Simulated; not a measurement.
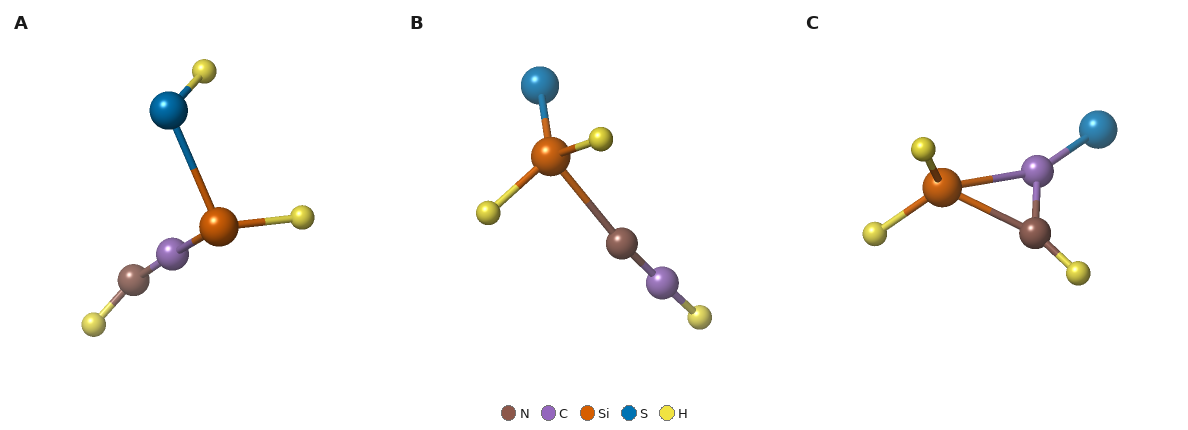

3 stationary structures of one formula. Geometries: PBE-D4/def2-SVP. Electronic energies: PBE-D4/def2-SVP, without zero-point energy. No frequency run is at hand to confirm each as a minimum. Each is one conformer, not always the lowest.

Question: Rank them by energy, lowest first.

Answer: B is lowest (Cs); C lies 4.5 kcal/mol above it (Cs), A lies 10.3 kcal/mol above it (C1).

Cost: 3 timed runs behind this (inputs of 7 atoms) needed 17 to 25 s of wall time each, on 2 threads of Intel Xeon Platinum 8488C. The hosts were shared, so the times are rough. The program was a development build.
